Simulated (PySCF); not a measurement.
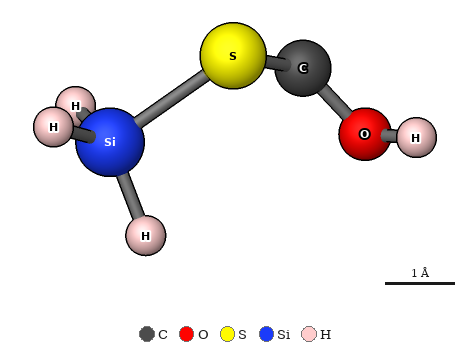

Figure 1. The structure as given in the input (ball-and-stick view, seen at a tilt). Bond lengths as drawn: C–O 1.35 Å, C–S 1.65 Å, H–O 0.97 Å, H–Si 1.43 to 1.46 Å and S–Si 2.24 Å.

## Run report: CH4OSSi, geometry relaxation

System: CH4OSSi, multiplicity 3, SMILES O[C]S[SiH3].
Method: PBE0-D3(BJ)/def2-SVP geometry optimisation, gas phase (PySCF 2.14.0).

### The program's output
```
step   0  E = -802.60713588  max force = 0.037637
step   1  E = -802.61525835  max force = 0.007295
step   2  E = -802.61567952  max force = 0.001498
step   3  E = -802.61570556  max force = 0.000228
step   4  E = -802.61571686  max force = 0.000570
step   5  E = -802.61572336  max force = 0.000705
step   6  E = -802.61572606  max force = 0.000358
optimisation converged
```

### Trajectory as extended XYZ (Å, eV, eV/Å), 7 frames, from step=0 to step=6
```
8
Properties=species:S:1:pos:R:3:forces:R:3 step=0 energy=-21840.05260
C    -1.5088    0.2540    0.6101   -1.9354  -0.8434  -0.7068
O    -2.3250   -0.1599   -0.3759    0.3397  -0.2540   0.3691
S    -0.1311    1.1639    0.5355    1.7143   0.8173  -0.0034
Si    1.5164   -0.2853    0.0748   -1.8627   0.5483   0.1755
H    -2.7924    0.5453   -0.8559    0.2175   0.1390   0.3197
H     1.4725   -1.2566    1.1562    0.2524  -0.5449   0.4226
H     2.6600    0.5732    0.0431    1.1410   0.5090  -0.0477
H     1.1545   -0.8631   -1.2158    0.1331  -0.3713  -0.5290
8
Properties=species:S:1:pos:R:3:forces:R:3 step=1 energy=-21840.27362
C    -1.5007    0.2850    0.5960   -0.1434  -0.0489   0.0083
O    -2.2048   -0.2194   -0.4054   -0.0255   0.0215  -0.0416
S    -0.0819    1.2714    0.5320   -0.1900   0.3751   0.1245
Si    1.3850   -0.2231    0.0905    0.2758  -0.2946  -0.1072
H    -2.7643    0.4640   -0.8117   -0.0208  -0.0499   0.0121
H     1.4200   -1.2620    1.1563   -0.0276  -0.0275   0.0212
H     2.6751    0.5109    0.0466    0.1513   0.0455  -0.0168
H     1.1169   -0.8558   -1.2326   -0.0197  -0.0213  -0.0004
8
Properties=species:S:1:pos:R:3:forces:R:3 step=2 energy=-21840.28508
C    -1.5148    0.2913    0.5838   -0.0493  -0.0241  -0.0238
O    -2.2208   -0.2099   -0.4192    0.0334   0.0222   0.0096
S    -0.0914    1.2804    0.5334   -0.0151   0.0373   0.0059
Si    1.4079   -0.2248    0.0919    0.0770  -0.0403  -0.0175
H    -2.8159    0.4584   -0.7978   -0.0064  -0.0104   0.0135
H     1.4290   -1.2664    1.1580   -0.0192   0.0082   0.0057
H     2.7104    0.5034    0.0518   -0.0033   0.0010  -0.0003
H     1.1407   -0.8614   -1.2303   -0.0171   0.0061   0.0070
8
Properties=species:S:1:pos:R:3:forces:R:3 step=3 energy=-21840.28579
C    -1.5125    0.2880    0.5750   -0.0051  -0.0117   0.0038
O    -2.2189   -0.2057   -0.4304    0.0110   0.0084  -0.0085
S    -0.0907    1.2812    0.5302    0.0093   0.0069  -0.0063
Si    1.4146   -0.2251    0.0930    0.0090  -0.0018   0.0018
H    -2.8347    0.4566   -0.7852   -0.0069  -0.0045   0.0043
H     1.4255   -1.2637    1.1621   -0.0043   0.0045   0.0017
H     2.7183    0.5015    0.0550   -0.0082  -0.0033   0.0005
H     1.1438   -0.8617   -1.2281   -0.0047   0.0014   0.0026
8
Properties=species:S:1:pos:R:3:forces:R:3 step=4 energy=-21840.28610
C    -1.5070    0.2818    0.5637    0.0077  -0.0051   0.0114
O    -2.2165   -0.1992   -0.4454   -0.0030   0.0013  -0.0149
S    -0.0890    1.2816    0.5249    0.0184  -0.0033  -0.0094
Si    1.4197   -0.2254    0.0952   -0.0293   0.0138   0.0089
H    -2.8563    0.4561   -0.7692   -0.0015  -0.0016   0.0031
H     1.4227   -1.2601    1.1679    0.0052   0.0003   0.0004
H     2.7236    0.4999    0.0593   -0.0010  -0.0028   0.0004
H     1.1481   -0.8638   -1.2247    0.0035  -0.0026  -0.0001
8
Properties=species:S:1:pos:R:3:forces:R:3 step=5 energy=-21840.28627
C    -1.5006    0.2735    0.5495    0.0073  -0.0017   0.0103
O    -2.2164   -0.1899   -0.4635   -0.0076  -0.0010  -0.0119
S    -0.0872    1.2810    0.5173    0.0172  -0.0054  -0.0079
Si    1.4240   -0.2259    0.0984   -0.0363   0.0151   0.0082
H    -2.8805    0.4583   -0.7501    0.0011   0.0000   0.0014
H     1.4223   -1.2562    1.1752    0.0080  -0.0015   0.0004
H     2.7279    0.4989    0.0647    0.0042  -0.0013   0.0003
H     1.1557   -0.8688   -1.2199    0.0060  -0.0041  -0.0009
8
Properties=species:S:1:pos:R:3:forces:R:3 step=6 energy=-21840.28635
C    -1.4953    0.2650    0.5350    0.0010   0.0012   0.0039
O    -2.2195   -0.1790   -0.4811   -0.0042  -0.0009  -0.0039
S    -0.0858    1.2791    0.5085    0.0084  -0.0038  -0.0040
Si    1.4275   -0.2269    0.1019   -0.0184   0.0068   0.0030
H    -2.9035    0.4633   -0.7315    0.0012   0.0008   0.0000
H     1.4246   -1.2527    1.1830    0.0048  -0.0009   0.0008
H     2.7314    0.4984    0.0704    0.0035  -0.0001   0.0003
H     1.1660   -0.8762   -1.2146    0.0036  -0.0031  -0.0001
```

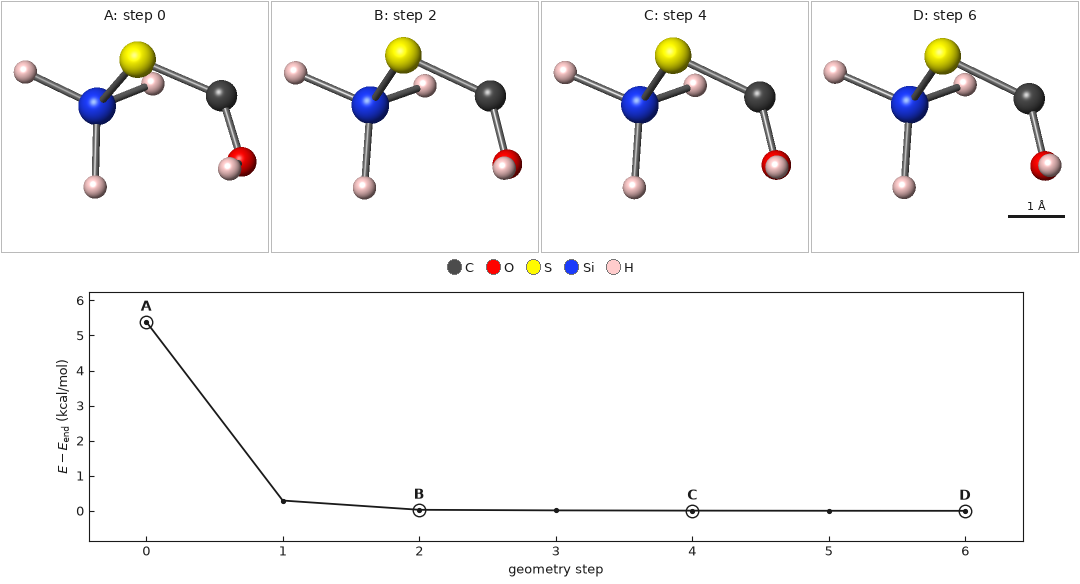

Figure 2. Frames of the relaxation (ball-and-stick view, seen at a tilt) above the curves, on which the letters mark them (steps are counted from 0).

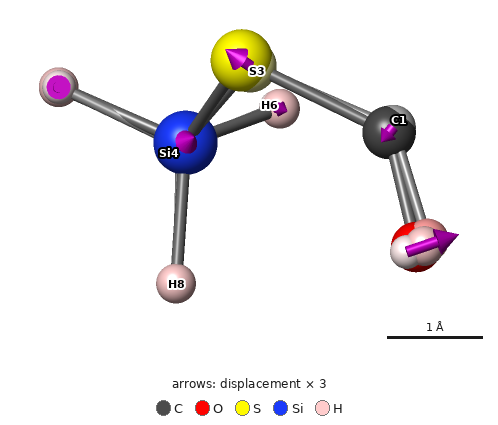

Figure 3. Start (faint) and end (solid) with the displacements as pink arrows, magnified 3 times (ball-and-stick view, seen at a tilt). The two geometries are laid on each other by the best rigid fit. Over 6 geometry steps the energy falls by 5.39 kcal/mol. Largest force component: 1.9 eV/Å at the start, 0.018 eV/Å at the end. The largest move after the best rigid fit is that of H5, 0.19 Å. By element the largest moves are H 0.19 Å, O 0.15 Å, S 0.12 Å, Si 0.11 Å, C 0.07 Å. Among the contacts that change: C1–S3 1.653 → 1.737 Å, S3–Si4 2.242 → 2.173 Å, Si4–H7 1.430 → 1.492 Å, Si4–H6 1.454 → 1.490 Å. Among the angles that change: C1–S3–Si4 105.4° → 99.4°, H6–Si4–H7 116.2° → 110.6°, S3–Si4–H6 104.9° → 109.9°. (Atoms are counted from 1 in the order of the input.)

The run was set up as follows.

### The input
```
{"job": {"xc": "PBE0", "basis": "def2-SVP", "d3": "d3bj", "grid": 2, "kind": "geom", "shake": 0.01}, "charge": 0, "multiplicity": 3}
C     -1.508826     0.253969     0.610154
O     -2.324992    -0.159868    -0.375927
S     -0.131074     1.163861     0.535472
Si     1.516383    -0.285322     0.074765
H     -2.792429     0.545318    -0.855876
H      1.472461    -1.256587     1.156237
H      2.660006     0.573199     0.043086
H      1.154548    -0.863123    -1.215811
```

The first line tells a small driver script what to run in PySCF; the rest is the geometry in Å.

Launch command:
```bash
OMP_NUM_THREADS=1 python <driver script> task.json out
```

### Results in brief

- outcome: converged
- total energy: −802.615726 hartree
- ⟨S²⟩: 2.007
- dipole moment: 1.23 D
- point group: C1
- hardware: 1 CPU thread, shared host
- wall time: 32 s
- peak memory: 0.43 GiB

Hardware: one thread of Arm Neoverse V1. The machine was shared with other jobs.
